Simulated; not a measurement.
C13H11Fe (charge +1, triplet)

Input

```
crystal:
  periodic: [false, false, false]
  atoms:
    - {symbol: Fe, position_ang: [0.156200, 0.393466, 0.246285]}
    - {symbol: C, position_ang: [0.658862, 1.503665, 2.138084]}
    - {symbol: C, position_ang: [1.353498, 0.268567, 2.030674]}
    - {symbol: C, position_ang: [0.386075, -0.804871, 2.002246]}
    - {symbol: C, position_ang: [-0.898038, -0.220102, 1.990546]}
    - {symbol: C, position_ang: [-0.725688, 1.218261, 2.021555]}
    - {symbol: H, position_ang: [1.111988, 2.495108, 2.178832]}
    - {symbol: H, position_ang: [2.437542, 0.140710, 2.039571]}
    - {symbol: H, position_ang: [0.619618, -1.870273, 1.979412]}
    - {symbol: H, position_ang: [-1.854780, -0.743655, 1.966600]}
    - {symbol: H, position_ang: [-1.535102, 1.950546, 2.026616]}
    - {symbol: C, position_ang: [-0.404935, -1.016343, -1.524529]}
    - {symbol: C, position_ang: [-0.928767, -2.328573, -1.589820]}
    - {symbol: C, position_ang: [-1.378662, -3.458350, -1.655791]}
    - {symbol: C, position_ang: [-1.259118, 0.115150, -1.373111]}
    - {symbol: C, position_ang: [-0.727916, 1.441016, -1.415762]}
    - {symbol: C, position_ang: [0.659335, 1.647257, -1.553189]}
    - {symbol: C, position_ang: [1.522132, 0.541826, -1.414245]}
    - {symbol: C, position_ang: [0.993408, -0.785030, -1.372739]}
    - {symbol: H, position_ang: [-1.776409, -4.457257, -1.725755]}
    - {symbol: H, position_ang: [-2.340365, -0.030702, -1.313849]}
    - {symbol: H, position_ang: [-1.415339, 2.290227, -1.384367]}
    - {symbol: H, position_ang: [1.064601, 2.661586, -1.603686]}
    - {symbol: H, position_ang: [2.605401, 0.683545, -1.380819]}
    - {symbol: H, position_ang: [1.676467, -1.635772, -1.312767]}
basis:
  gaussian: {orbitals: def2-TZVP, fitting: {mean_field: def2-universal-jkfit}, initial_orbitals: start.molden}
total_charge: 1
magnetization: {spin_polarized: true, initial_magnetization: 2}
hamiltonian: {xc: pbe0, dispersion: d4}
scf: {omitted_lower_state_checks: [starts]}
output: {orbitals: {seedname: orbitals}}
```

Run with:

```sh
dft run in.yaml --threads 2 --pin off --events-out ev --progress --plain --max-ram 32768MiB --backend cuda --devices 0, --max-vram 18GiB
```

Geometry: r2SCAN-D4/def2-SVP; ⟨S²⟩ = 2.11, above the pure value of 2.00.

Method: UKS PBE0-D4/def2-TZVP.

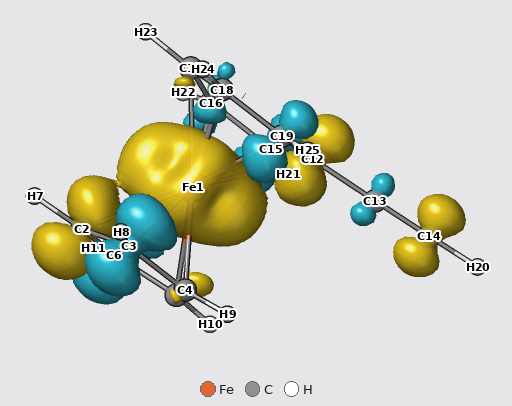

Figure 1. Isosurfaces of the spin density (α minus β) at +0.02 (yellow) and −0.02 e/Å³ (cyan), seen at a tilt.

Q: Which atoms carry the spin?

A: The unpaired spin (2 electrons) lies mostly on Fe1 (about 2.0) and C2 (about 0.1), in electrons by Hirshfeld's partition, with opposite, polarisation-induced spin on C3 and C6.

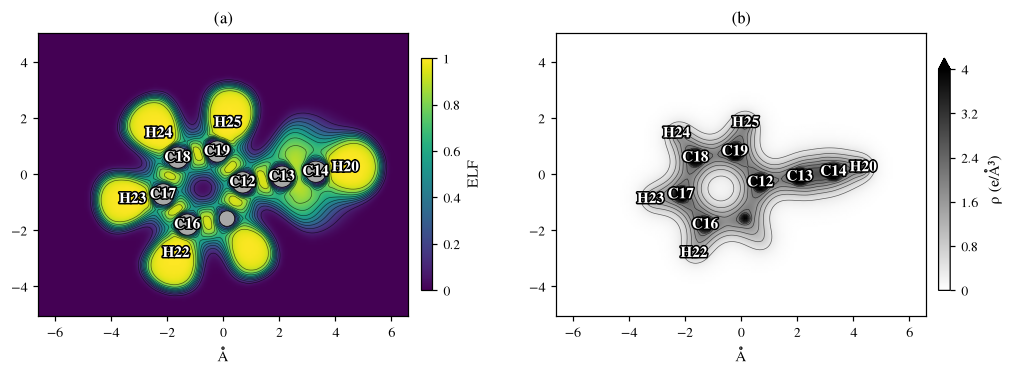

Figure 2. (a) ELF; (b) electron density on the plane of atoms C13, C12 and C19. Grey discs cover the atomic cores in the ELF map.

Q: What does the map show?

A:
- Atoms in the plane: C and H.
- C–C (1.22 Å): the density is about 2.8 e/Å³ at the midpoint; the ELF peaks at about 0.85 between the atoms: a short, multiple covalent bond.
- C–H (1.08 Å): ρ at the midpoint is about 2.1 e/Å³; the ELF climbs to about 1 towards the hydrogen, as it does in any bond to H (a covalent bond by its length).
- C–C (1.41 Å): ρ is about 2.1 e/Å³ halfway; the ELF peaks at about 0.95 between the atoms: a covalent bond.

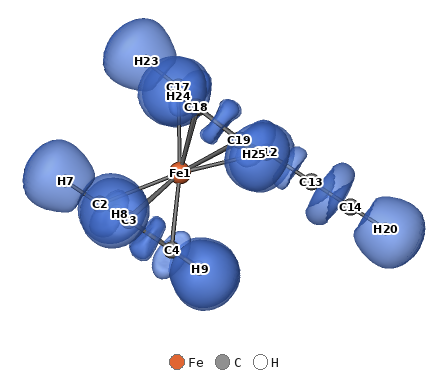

Figure 3. Isosurface of the ELF at 0.8 (blue), seen across its widest extent. Only the valence region is drawn (cores and ρ < 0.01 e/Å³ removed).

Q: What do the ELF domains correspond to?

A: The ELF exceeds this value in 13 regions between bonded C–C atoms (shared pairs) and eleven regions around hydrogen nuclei. Along the contacts the grid gives the following. C–Fe (2.13 Å): the ELF peaks at about 0.65 in the valence shell of C, 0.7 Å from its nucleus, and is about 0.25 at the midpoint.

Cost: the PBE0-D4/def2-TZVP single point behind this (25 atoms in its input) needed 13 s (wall time) on one NVIDIA H100 GPU, with 2 threads of AMD EPYC 7R13. The host and GPU were shared with other jobs. The program was a development build.
